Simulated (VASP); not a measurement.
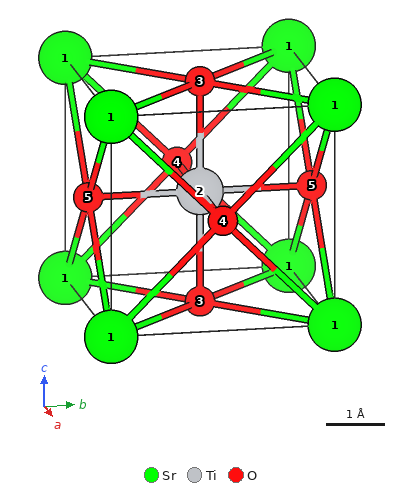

Figure 1. The structure as given in the input (ball-and-stick view of the cell of the calculation, seen slightly off an axis; atoms are numbered from 1 in the order of the input).

## SrTiO3: potential calculation (part 1 of 2)

System: SrTiO3 (Pm-3m, 5 atoms in the cell).
Method: Kohn-Sham DFT of a periodic cell, PBE, VASP PAW PBE potentials, recommended, no spin polarisation (VASP 6.6.1).

The structure was built on a prototype by a generator; it need not be a known phase. The run did not end well.

**OSZICAR**
```
N       E                     dE             d eps       ncg     rms          rms(c)
DAV:   1     0.452558454749E+03    0.45256E+03   -0.21903E+04  1680   0.185E+03
DAV:   2    -0.147612634466E+01   -0.45403E+03   -0.44676E+03  1992   0.502E+02
DAV:   3    -0.484206163892E+02   -0.46944E+02   -0.46059E+02  2472   0.150E+02
DAV:   4    -0.504349140131E+02   -0.20143E+01   -0.20135E+01  2360   0.288E+01
DAV:   5    -0.505133660597E+02   -0.78452E-01   -0.78449E-01  2424   0.432E+00    0.257E+01
RMM:   6    -0.398983151362E+02    0.10615E+02   -0.55252E+01  2218   0.471E+01    0.115E+01
RMM:   7    -0.399570883293E+02   -0.58773E-01   -0.53594E+00  2331   0.158E+01    0.100E+01
RMM:   8    -0.400141949105E+02   -0.57107E-01   -0.18218E+00  2393   0.858E+00    0.154E+00
RMM:   9    -0.400684648761E+02   -0.54270E-01   -0.59476E-01  2660   0.424E+00    0.124E+00
RMM:  10    -0.400829341867E+02   -0.14469E-01   -0.23302E-01  2680   0.232E+00    0.818E-01
RMM:  11    -0.401084483482E+02   -0.25514E-01   -0.20576E-01  2530   0.355E+00    0.140E+00
RMM:  12    -0.400897304719E+02    0.18718E-01   -0.95849E-02  2511   0.238E+00    0.998E-02
RMM:  13    -0.400946188249E+02   -0.48884E-02   -0.55553E-02  2700   0.107E+00    0.230E-01
RMM:  14    -0.400954383311E+02   -0.81951E-03   -0.15528E-02  2828   0.690E-01    0.119E-01
RMM:  15    -0.400967647509E+02   -0.13264E-02   -0.15084E-02  2934   0.499E-01    0.131E-01
RMM:  16    -0.400971171592E+02   -0.35241E-03   -0.63238E-03  2818   0.442E-01    0.625E-02
RMM:  17    -0.400977183764E+02   -0.60122E-03   -0.80483E-03  2856   0.380E-01    0.299E-02
RMM:  18    -0.400979853542E+02   -0.26698E-03   -0.40740E-03  2872   0.333E-01    0.635E-03
RMM:  19    -0.400984016383E+02   -0.41628E-03   -0.54747E-03  3024   0.284E-01    0.111E-02
RMM:  20    -0.400985617847E+02   -0.16015E-03   -0.27823E-03  2992   0.262E-01    0.156E-02
RMM:  21    -0.400988643717E+02   -0.30259E-03   -0.41741E-03  2818   0.256E-01    0.369E-02
RMM:  22    -0.400989621124E+02   -0.97741E-04   -0.20476E-03  2736   0.247E-01    0.227E-02
RMM:  23    -0.400992012957E+02   -0.23918E-03   -0.34376E-03  2824   0.241E-01    0.980E-03
RMM:  24    -0.400992688555E+02   -0.67560E-04   -0.16442E-03  2780   0.229E-01    0.395E-03
RMM:  25    -0.400994717625E+02   -0.20291E-03   -0.29869E-03  2672   0.217E-01    0.514E-03
RMM:  26    -0.400995245806E+02   -0.52818E-04   -0.14289E-03  2584   0.211E-01    0.294E-03
RMM:  27    -0.400997063190E+02   -0.18174E-03   -0.27111E-03  2759   0.215E-01    0.122E-02
RMM:  28    -0.400997514392E+02   -0.45120E-04   -0.13051E-03  2317   0.200E-01    0.788E-03
RMM:  29    -0.400999143936E+02   -0.16295E-03   -0.24774E-03  2240   0.197E-01    0.345E-03
RMM:  30    -0.400999579272E+02   -0.43534E-04   -0.12394E-03  2002   0.190E-01    0.312E-03
RMM:  31    -0.401001056357E+02   -0.14771E-03   -0.22791E-03  1962   0.186E-01    0.548E-03
RMM:  32    -0.401001502688E+02   -0.44633E-04   -0.12099E-03  1959   0.183E-01    0.625E-03
RMM:  33    -0.401002840771E+02   -0.13381E-03   -0.20982E-03  1833   0.179E-01    0.817E-03
RMM:  34    -0.401003320326E+02   -0.47956E-04   -0.12037E-03  1837   0.175E-01    0.902E-03
RMM:  35    -0.401004523029E+02   -0.12027E-03   -0.19243E-03  1783   0.172E-01    0.111E-02
RMM:  36    -0.401005046594E+02   -0.52357E-04   -0.12117E-03  1716   0.169E-01    0.119E-02
RMM:  37    -0.401006109408E+02   -0.10628E-03   -0.17476E-03  1764   0.166E-01    0.142E-02
RMM:  38    -0.401006679780E+02   -0.57037E-04   -0.12253E-03  1667   0.162E-01    0.150E-02
RMM:  39    -0.401007597565E+02   -0.91778E-04   -0.15691E-03  1664   0.159E-01    0.168E-02
RMM:  40    -0.401008215247E+02   -0.61768E-04   -0.12421E-03  1654   0.156E-01    0.175E-02
RMM:  41    -0.401008987924E+02   -0.77268E-04   -0.13921E-03  1673   0.153E-01    0.192E-02
RMM:  42    -0.401009653121E+02   -0.66520E-04   -0.12616E-03  1587   0.150E-01    0.199E-02
RMM:  43    -0.401010290099E+02   -0.63698E-04   -0.12274E-03  1683   0.148E-01    0.213E-02
RMM:  44    -0.401011005642E+02   -0.71554E-04   -0.12868E-03  1579   0.144E-01    0.220E-02
RMM:  45    -0.401011542204E+02   -0.53656E-04   -0.10996E-03  1642   0.142E-01    0.233E-02
RMM:  46    -0.401012314135E+02   -0.77193E-04   -0.13189E-03  1538   0.139E-01    0.241E-02
RMM:  47    -0.401012795250E+02   -0.48112E-04   -0.10185E-03  1574   0.137E-01    0.253E-02
RMM:  48    -0.401013630876E+02   -0.83563E-04   -0.13587E-03  1620   0.134E-01    0.260E-02
RMM:  49    -0.401014060057E+02   -0.42918E-04   -0.94086E-04  1625   0.132E-01    0.272E-02
RMM:  50    -0.401014962434E+02   -0.90238E-04   -0.14014E-03  1626   0.128E-01    0.279E-02
RMM:  51    -0.401015339890E+02   -0.37746E-04   -0.86091E-04  1898   0.127E-01    0.303E-02
RMM:  52    -0.401016309663E+02   -0.96977E-04   -0.14442E-03  1568   0.123E-01    0.312E-02
RMM:  53    -0.401016640584E+02   -0.33092E-04   -0.79118E-04  1487   0.121E-01    0.323E-02
RMM:  54    -0.401017673205E+02   -0.10326E-03   -0.14842E-03  1577   0.118E-01    0.329E-02
RMM:  55    -0.401017985447E+02   -0.31224E-04   -0.74633E-04  1505   0.116E-01    0.339E-02
RMM:  56    -0.401019080433E+02   -0.10950E-03   -0.15209E-03  1748   0.113E-01    0.353E-02
RMM:  57    -0.401019389472E+02   -0.30904E-04   -0.71916E-04  1765   0.112E-01    0.355E-02
RMM:  58    -0.401020540979E+02   -0.11515E-03   -0.15496E-03  1519   0.109E-01    0.367E-02
RMM:  59    -0.401020859828E+02   -0.31885E-04   -0.69782E-04  1474   0.107E-01    0.378E-02
RMM:  60    -0.401022052174E+02   -0.11923E-03   -0.15638E-03  1438   0.104E-01
   1 F= -.40102205E+02 E0= -.40102205E+02  d E =-.717525E-71
```

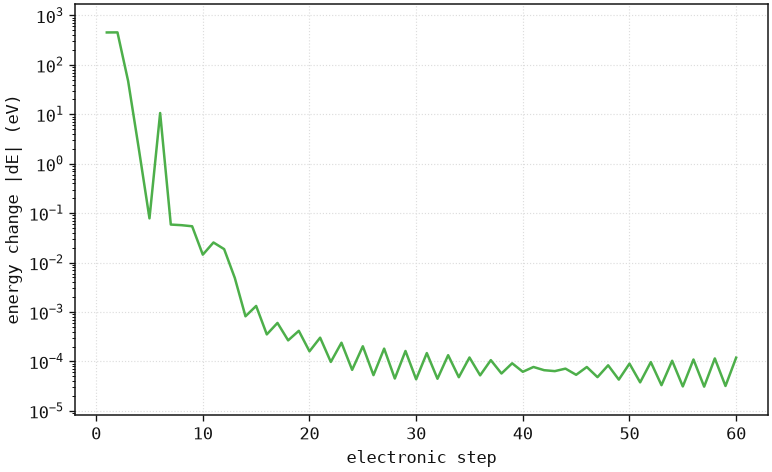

Figure 2. Convergence of the self-consistent field: energy change |dE| against the electronic step. It takes 60 electronic steps. The density is held fixed in the first few steps, and dE rises again when its update begins.

**Parts of OUTCAR**
```
PREC = Accurate
   ENCUT = 520
   EDIFF = 1E-7
   ISMEAR = 0
   LREAL = F
   LASPH = T
   NELM = 60
   ISIF = 2
   GGA = PE

 ion  position               nearest neighbor table
   1  0.000  0.000  0.000-   3 2.79   4 2.79   5 2.79   4 2.79   5 2.79   3 2.79   4 2.79   4 2.79
                             3 2.79   5 2.79   5 2.79   3 2.79   2 3.41   2 3.41   2 3.41   2 3.41
   2  0.500  0.500  0.500-   3 1.97   4 1.97   5 1.97   3 1.97   5 1.97   4 1.97   1 3.41   1 3.41
                             1 3.41   1 3.41   1 3.41   1 3.41   1 3.41   1 3.41
   3  0.500  0.500  0.000-   2 1.97   2 1.97   1 2.79   1 2.79   1 2.79   1 2.79
   4  0.000  0.500  0.500-   2 1.97   2 1.97   1 2.79   1 2.79   1 2.79   1 2.79
   5  0.500  0.000  0.500-   2 1.97   2 1.97   1 2.79   1 2.79   1 2.79   1 2.79

  LATTYP: Found a simple cubic cell.
 ALAT       =     3.9404820449

  Lattice vectors:

 A1 = (   3.9404820449,   0.0000000000,   0.0000000000)
 A2 = (   0.0000000000,   3.9404820449,   0.0000000000)
 A3 = (   0.0000000000,   0.0000000000,   3.9404820449)

Analysis of symmetry for initial positions (statically):
=====================================================================
 Subroutine PRICEL returns:
 Original cell was already a primitive cell.

 Routine SETGRP: Setting up the symmetry group for a
 simple cubic supercell.

 Subroutine GETGRP returns: Found 48 space group operations
 (whereof 48 operations were pure point group operations)
 out of a pool of 48 trial point group operations.

The static configuration has the point symmetry O_h .

Analysis of symmetry for dynamics (positions and initial velocities):
=====================================================================
 Subroutine PRICEL returns:
 Original cell was already a primitive cell.

 Routine SETGRP: Setting up the symmetry group for a
 simple cubic supercell.

 Subroutine GETGRP returns: Found 48 space group operations
 (whereof 48 operations were pure point group operations)
 out of a pool of 48 trial point group operations.

The dynamic configuration has the point symmetry O_h .

 Subroutine INISYM returns: Found 48 space group operations
 (whereof 48 operations are pure point group operations),
 and found     1 'primitive' translations

----------------------------------------------------------------------------------------

                                     Primitive cell

  volume of cell :      61.1854

  direct lattice vectors                    reciprocal lattice vectors
     3.940482045  0.000000000  0.000000000     0.253776058  0.000000000  0.000000000
     0.000000000  3.940482045  0.000000000     0.000000000  0.253776058  0.000000000
     0.000000000  0.000000000  3.940482045     0.000000000  0.000000000  0.253776058

  length of vectors
     3.940482045  3.940482045  3.940482045     0.253776058  0.253776058  0.253776058

  position of ions in fractional coordinates (direct lattice)
     0.000000000  0.000000000  0.000000000
     0.500000000  0.500000000  0.500000000
     0.500000000  0.500000000  0.000000000
     0.000000000  0.500000000  0.500000000
     0.500000000  0.000000000  0.500000000

  ion indices of the primitive-cell ions
   primitive index   ion index
                 1           1
                 2           2
                 3           3
                 4           4
                 5           5

----------------------------------------------------------------------------------------

 KPOINTS: regular mesh

Automatic generation of k-mesh.
 Grid dimensions read from file:
 generate k-points for:    8    8    8

 Generating k-lattice:

  Cartesian coordinates                     Fractional coordinates (reciprocal lattice)
     0.031722007  0.000000000  0.000000000     0.125000000  0.000000000  0.000000000
     0.000000000  0.031722007  0.000000000     0.000000000  0.125000000  0.000000000
     0.000000000  0.000000000  0.031722007     0.000000000  0.000000000  0.125000000

  Length of vectors
     0.031722007  0.031722007  0.031722007

  Shift w.r.t. Gamma in fractional coordinates (k-lattice)
     0.000000000  0.000000000  0.000000000

 Subroutine IBZKPT returns following result:
 ===========================================

 Found     35 irreducible k-points:

 Following reciprocal coordinates:
            Coordinates               Weight
  0.000000  0.000000  0.000000      1.000000
  0.125000  0.000000  0.000000      6.000000
  0.250000  0.000000  0.000000      6.000000
  0.375000  0.000000  0.000000      6.000000
  0.500000  0.000000  0.000000      3.000000
  0.125000  0.125000  0.000000     12.000000
  0.250000  0.125000  0.000000     24.000000
  0.375000  0.125000  0.000000     24.000000
  0.500000  0.125000  0.000000     12.000000
  0.250000  0.250000  0.000000     12.000000
  0.375000  0.250000  0.000000     24.000000
  0.500000  0.250000  0.000000     12.000000
  0.375000  0.375000  0.000000     12.000000
  0.500000  0.375000  0.000000     12.000000
  0.500000  0.500000  0.000000      3.000000
  0.125000  0.125000  0.125000      8.000000
  0.250000  0.125000  0.125000     24.000000
  0.375000  0.125000  0.125000     24.000000
  0.500000  0.125000  0.125000     12.000000
  0.250000  0.250000  0.125000     24.000000
  0.375000  0.250000  0.125000     48.000000
  0.500000  0.250000  0.125000     24.000000
  0.375000  0.375000  0.125000     24.000000
  0.500000  0.375000  0.125000     24.000000
 [... further k-points ...]
```

Run time: the VASP run behind this (5 atoms in its input) lasted 45 s of wall time on 8 MPI ranks of Intel Xeon Platinum 8259CL (Skylake/Cascade Lake). Launch command: `mpirun -np 8 vasp_std > vasp.out`. The host was shared, so the time is rough.
